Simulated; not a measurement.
**CuF3 (element-swapped structure): how the settings move a single-point run**

Aim: see which settings change the result for CuF3 (element-swapped structure), by how much, and at what cost.

Computed with an electronic-structure code (reference: DFT r2SCAN, plane waves, PAW, scalar-relativistic, collinear spin, unless a step's input says otherwise).

### 1 The starting structure

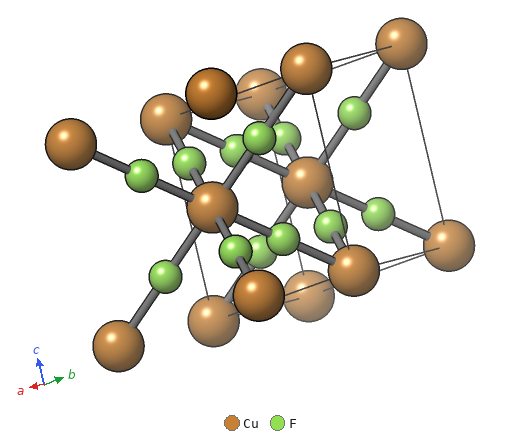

Start, viewed slightly off an axis; copper orange, fluorine green. 2×1×1 cells are drawn. Atoms on the faces are drawn again on the opposite ones.

As a file:

```
Cu F
1.0
     0.00000    3.77603    3.77603
     3.77603    0.00000    3.77603
     3.77603    3.77603    0.00000
Cu F
2 6
Direct
  0.00000 0.00000 0.00000
  0.50000 0.50000 0.50000
  0.75000 0.25000 0.25000
  0.25000 0.75000 0.75000
  0.25000 0.75000 0.25000
  0.75000 0.25000 0.75000
  0.25000 0.25000 0.75000
  0.75000 0.75000 0.25000
```

### 2 Reference

Input file input.yaml:

```yaml
crystal:
  lattice:
    - [0.0, 3.77603031, 3.77603031]
    - [3.77603031, 0.0, 3.77603031]
    - [3.77603031, 3.77603031, 0.0]
  atoms:
    - { symbol: Cu, position: [0.0, 0.0, 0.0], spin: -1.1 }
    - { symbol: Cu, position: [0.5, 0.5, 0.5], spin: 1.1 }
    - { symbol: F, position: [0.75, 0.25, 0.25] }
    - { symbol: F, position: [0.25, 0.75, 0.75] }
    - { symbol: F, position: [0.25, 0.75, 0.25] }
    - { symbol: F, position: [0.75, 0.25, 0.75] }
    - { symbol: F, position: [0.25, 0.25, 0.75] }
    - { symbol: F, position: [0.75, 0.75, 0.25] }
kpoints:
  mp_grid: { grid: [4, 4, 4], shift: [0, 0, 0] }
magnetization:
  spin_polarized: true
scf:
  occupations: { method: fermi_dirac, width: 0.0248 }
hamiltonian:
  pseudopotentials: { kind: paw }
  xc: r2scan
basis:
  ecutwfc: 500
output:
  forces: true
  stress: true
  eigenvalues: true
```

The run is started by

```
> dft run input.yaml --threads 1 --pin off --max-ram 2560MiB --backend cpu --events-out ev --progress --plain --runs-dir out
```

What it wrote, cut to the lines that bear on the results:

```text
Warning: RAYON_NUM_THREADS=1 ignored (pool sized by the plan → 1); use --threads N
[...]
Pseudopotentials: kind: paw
Pseudopotential: Cu, paw, valence charge 19, recommended cutoff 500 eV (meta_gga), Cu.paw
Pseudopotential: F, paw, valence charge 7, recommended cutoff 500 eV (meta_gga), F.paw
Functional definition: r2SCAN
[...]
Crystal: 8 atoms, lattice volume = 107.680 Å³
Basis set: ecut = 500 eV, 2733 PW (Γ), exchange–correlation on 160×160×160 points (64 copies of the dense FFT grid, shifted against one another)
Bands: 50, of which v1, the nominal top of the filled ones, is band 40 counted from 1 (39 counted from 0)
Symmetry: 48 space group operations
Space group: Fm-3m (ITA 225), of the structure as read, at distance tolerance 4.8e-5 Å
Magnetic group: BNS 225.121 (UNI 1623), of the structure as read, at distance tolerance 4.8e-5 Å
k-points: 8 of 64
[...]
Starting moments: Σ|m| = 2.2 μB on 2 of 8 sites
Starting magnetic order: antiferromagnet; a translation exchanges its spin sublattices: spin-degenerate at every k-point
[...]
SCF iter   1: F=—  HF=-18120.116859 eV  |F-HF|=—  |Δ(HF+E_count)|=         —  Δρ=1.31e-1 (↑1.31e-1 ↓1.31e-1)  dr2=3.98e1  dr2_τ=6.47e-2  dr2_m=4.55e0  M=0.000 μB ∫|m|=0.233 μB  β_m=0.30  ethr=3.10e-3  ⟨swp⟩=6.0  Hψ=1507  notcnv=0
[...]
spin=Collinear: Resta preconditioning applied to the charge; magnetization (m = ρ↑ − ρ↓) channel mixes plain (no charge-response kernel on spin).
spin-set hold released at iteration 2 (site moments show no strong build): the magnetisation degrees of freedom join the quasi-Newton model from the next iteration; the mixer history was kept
[...]
SCF iter  15: F=-18116.462169 eV  HF=-18116.462169 eV  |F-HF|=1.76e-7  |Δ(HF+E_count)|=   3.60e-7  Δρ=3.76e-6 (↑3.76e-6 ↓3.76e-6)  dr2=2.21e-8  dr2_τ=7.29e-10  dr2_m=3.83e-9  M=0.000 μB ∫|m|=2.656 μB  ethr=8.36e-11  ⟨swp⟩=4.9  Hψ=1331  notcnv=0
[...]
this state was not tested for a lower state beside it, because the mixer in use, unlike msr1, does not test its closes by its own steps (another_mixer; see scf.mixing.algorithm and scf.lower_state_search)
SCF converged after 15 iterations
Magnetization: 0.0000 μB (40.0000 up, 40.0000 down)
Absolute magnetization: 2.6481 μB (∫|ρ↑−ρ↓|, with the PAW one-centre terms)
Spin contamination: 1.2972 ħ² per cell (⟨S²⟩ above its minimum at these occupations)
[...]
Free energy (F): -18116.462169 eV
[...]
E sigma→0 (E₀):  -18116.462169 eV
Fermi energy:    0.660059 eV
[...]
--- Forces (eV/Å), atoms counted from 1 ---
  atom   1  Cu     0.00000000    -0.00000000    -0.00000000
  atom   2  Cu     0.00000000    -0.00000000     0.00000000
  atom   3  F     -0.00000000    -0.00000000     0.00000000
  atom   4  F      0.00000000    -0.00000000    -0.00000000
  atom   5  F      0.00000000    -0.00000000    -0.00000000
  atom   6  F      0.00000000     0.00000000    -0.00000000
  atom   7  F      0.00000000    -0.00000000    -0.00000000
  atom   8  F      0.00000000    -0.00000000     0.00000000
[...]
--- Stress (GPa, compression-positive) ---
       -4.296256      -0.000000       0.000000
       -0.000000      -4.296256      -0.000000
        0.000000      -0.000000      -4.296256
  P = ⅓ Tr σ = -4.2963 GPa (-42.963 kbar)
--- Band table (eV; the first three rows and the last of 16) ---
[...]
```

Run time: 16 s. Hardware: 1 thread of Arm Neoverse V1, shared host; peak memory 0.69 GiB.

### 3 Variant: dr2_threshold 1.0e-05, chi_scale 0.3

input.yaml, as its differences from that of step 2:

```diff
@@ -20,2 +20,4 @@
   occupations: { method: fermi_dirac, width: 0.0248 }
+  convergence: { dr2_threshold: 1.0e-05 }
+  initial_density: { chi_scale: 0.3 }
 hamiltonian:
```

The run is started by

```
> dft run input.yaml --threads 1 --pin off --max-ram 2560MiB --backend cpu --events-out ev --progress --plain --runs-dir out
```

What it wrote, cut to the lines that bear on the results:

```text
Warning: scf.convergence.dr2_threshold = 1e-5 eV is looser than this run's default, which is 1e-7 eV or tighter. The error in the forces grows as the threshold's square root, so leave the key out unless less accurate forces are enough
Warning: output.stress: scf.convergence.dr2_threshold = 1e-5 eV is looser than the 8e-10 eV advised for a printed stress (1e-10 eV for each atom of the cell: 8). What an SCF threshold leaves in a stress goes as its square root, and in the free energy as the threshold itself, and one [...]
Warning: RAYON_NUM_THREADS=1 ignored (pool sized by the plan → 1); use --threads N
[...]
[... 4 set-up lines as earlier in the session ...]
[...]
Crystal: 8 atoms, lattice volume = 107.680 Å³
Basis set: ecut = 500 eV, 2733 PW (Γ), exchange–correlation on 160×160×160 points (64 copies of the dense FFT grid, shifted against one another)
Bands: 50, of which v1, the nominal top of the filled ones, is band 40 counted from 1 (39 counted from 0)
[...]
this state was not tested for a lower state beside it, because the mixer in use, unlike msr1, does not test its closes by its own steps (another_mixer; see scf.mixing.algorithm and scf.lower_state_search)
SCF converged after 19 iterations
Magnetization: 0.0000 μB (40.0000 up, 40.0000 down)
Absolute magnetization: 2.6478 μB (∫|ρ↑−ρ↓|, with the PAW one-centre terms)
Spin contamination: 1.2971 ħ² per cell (⟨S²⟩ above its minimum at these occupations)
[...]
Free energy (F): -18116.462169 eV
[...]
E sigma→0 (E₀):  -18116.462169 eV
Fermi energy:    0.659994 eV
[...]
--- Forces (eV/Å), atoms counted from 1 ---
  atom   1  Cu     0.00000000    -0.00000000     0.00000000
  atom   2  Cu     0.00000000     0.00000000    -0.00000000
  atom   3  F     -0.00000000     0.00000000     0.00000000
  atom   4  F      0.00000000    -0.00000000     0.00000000
  atom   5  F     -0.00000000    -0.00000000    -0.00000000
  atom   6  F      0.00000000     0.00000000    -0.00000000
  atom   7  F     -0.00000000     0.00000000    -0.00000000
  atom   8  F     -0.00000000     0.00000000     0.00000000
[...]
--- Stress (GPa, compression-positive) ---
       -4.295533      -0.000000      -0.000000
       -0.000000      -4.295533      -0.000000
       -0.000000      -0.000000      -4.295533
  P = ⅓ Tr σ = -4.2955 GPa (-42.955 kbar)
--- Band table (eV; the first three rows and the last of 16) ---
[...]
```

Run time: 24 s. Hardware: 1 thread of Arm Neoverse V1, shared host; peak memory 0.67 GiB.

The changed convergence setting and start doesn't alter the result here (within 0.5 meV/atom). Cost: 19 SCF cycles against 15, 24 s against 16 s.

### 4 Variant: symmetry.detect false, occupations.method gaussian, occupations.width 0.15

input.yaml, as its differences from that of step 2:

```diff
@@ -14,2 +14,3 @@
     - { symbol: F, position: [0.75, 0.75, 0.25] }
+  symmetry: { detect: false }
 kpoints:
@@ -19,3 +20,3 @@
 scf:
-  occupations: { method: fermi_dirac, width: 0.0248 }
+  occupations: { method: gaussian, width: 0.15 }
 hamiltonian:
```

The run is started by

```
> dft run input.yaml --threads 1 --pin off --max-ram 2560MiB --backend cpu --events-out ev --progress --plain --runs-dir out
```

What it wrote, cut to the lines that bear on the results:

```text
Warning: RAYON_NUM_THREADS=1 ignored (pool sized by the plan → 1); use --threads N
[...]
[... 4 set-up lines as earlier in the session ...]
[...]
Crystal: 8 atoms, lattice volume = 107.680 Å³
Basis set: ecut = 500 eV, 2733 PW (Γ), exchange–correlation on 160×160×160 points (64 copies of the dense FFT grid, shifted against one another)
Bands: 50, of which v1, the nominal top of the filled ones, is band 40 counted from 1 (39 counted from 0)
Symmetry: 1 space group operations
k-points: 36 of 64 (time reversal used)
[...]
Starting moments: Σ|m| = 2.2 μB on 2 of 8 sites
[...]
Absolute magnetization: 2.6480 μB (∫|ρ↑−ρ↓|, with the PAW one-centre terms)
Spin contamination: 1.2971 ħ² per cell (⟨S²⟩ above its minimum at these occupations)
[...]
Free energy (F): -18116.462169 eV
[...]
E sigma→0 (E₀):  -18116.462169 eV
Fermi energy:    0.652929 eV
[...]
--- Forces (eV/Å), atoms counted from 1 ---
  atom   1  Cu     0.00000009    -0.00000015    -0.00000005
  atom   2  Cu    -0.00000008     0.00000006     0.00000001
  atom   3  F     -0.00000134    -0.00000003     0.00000000
  atom   4  F      0.00000138    -0.00000002     0.00000004
  atom   5  F      0.00000003    -0.00000133     0.00000002
  atom   6  F      0.00000004     0.00000136    -0.00000000
  atom   7  F      0.00000004     0.00000006    -0.00000133
  atom   8  F      0.00000001     0.00000003     0.00000132
[...]
--- Stress (GPa, compression-positive) ---
       -4.295871      -0.000000       0.000000
        0.000000      -4.295871       0.000000
        0.000000      -0.000000      -4.295871
  P = ⅓ Tr σ = -4.2959 GPa (-42.959 kbar)
--- Band table (eV; the first three rows and the last of 72) ---
[...]
```

Run time: 2.3 min. Hardware: 1 thread of Arm Neoverse V1, shared host; peak memory 0.77 GiB.

The changed input (use of symmetry and smearing) leaves the energy the same to the digits printed. Cost: 16 SCF cycles against 15, 2.3 min against 16 s.

### 5 Changed: symmetry.detect false, hubbard.sites [{species: Cu, l: d, u_eff: 2.0}], hubbard.double_counting fll

input.yaml, as its differences from that of step 2:

```diff
@@ -14,2 +14,3 @@
     - { symbol: F, position: [0.75, 0.75, 0.25] }
+  symmetry: { detect: false }
 kpoints:
@@ -23,2 +24,3 @@
   xc: r2scan
+  hubbard: { sites: [{ species: Cu, l: d, u_eff: 2.0 }], double_counting: fll }
 basis:
```

The run is started by

```
> dft run input.yaml --threads 1 --pin off --max-ram 2560MiB --backend cpu --events-out ev --progress --plain --runs-dir out
```

What it wrote, cut to the lines that bear on the results:

```text
Warning: RAYON_NUM_THREADS=1 ignored (pool sized by the plan → 1); use --threads N
Cu: projections on atomic orbitals take those of the free atom [Ne] 3s2 3p6 3d10 4s1, of charge +0.00 (hamiltonian.pseudopotentials.projection_atoms); the dataset's partial waves leave at most 2.0e-6 of an orbital's norm unspanned inside its sphere
F: projections on atomic orbitals take those of the free atom [He] 2s2 2p5, of charge +0.00 (hamiltonian.pseudopotentials.projection_atoms); the dataset's partial waves leave at most 1.6e-8 of an orbital's norm unspanned inside its sphere
[...]
[... 4 set-up lines as earlier in the session ...]
[...]
Crystal: 8 atoms, lattice volume = 107.680 Å³
[...]
Absolute magnetization: 2.8047 μB (∫|ρ↑−ρ↓|, with the PAW one-centre terms)
Spin contamination: 1.4411 ħ² per cell (⟨S²⟩ above its minimum at these occupations)
[...]
Free energy (F): -18115.211817 eV
[...]
E sigma→0 (E₀):  -18115.211817 eV
Fermi energy:    0.672953 eV
[...]
--- Forces (eV/Å), atoms counted from 1 ---
  atom   1  Cu    -0.00000020     0.00000008    -0.00000005
  atom   2  Cu     0.00000019    -0.00000008     0.00000004
  atom   3  F     -0.00000045     0.00000001     0.00000001
  atom   4  F      0.00000047    -0.00000000    -0.00000001
  atom   5  F      0.00000001    -0.00000049    -0.00000000
  atom   6  F     -0.00000000     0.00000049    -0.00000000
  atom   7  F     -0.00000001    -0.00000000    -0.00000047
  atom   8  F      0.00000001     0.00000000     0.00000048
[...]
--- Stress (GPa, compression-positive) ---
       -4.142561       0.000000      -0.000000
        0.000000      -4.142560      -0.000000
        0.000000       0.000000      -4.142561
  P = ⅓ Tr σ = -4.1426 GPa (-41.426 kbar)
--- Band table (eV; the first three rows and the last of 72) ---
[...]
Occupation matrices written to <dir>
```

It took 2.9 min on 1 thread of Arm Neoverse V1, shared host; peak memory 0.91 GiB.

Changing the use of symmetry and Hubbard U moves the energy by +156.3 meV/atom, and the gap on the mesh goes from 1.18 to 1.21 eV and the absolute moment goes from 2.65 to 2.80 μB. The U term adds an energy of its own, so the shift says nothing about which run is better. U shifts the shell's levels, filled ones down and empty ones up and enlarges the moments. Cost: 19 SCF cycles against 15, 2.9 min against 16 s.

[end of part 1 of 2]
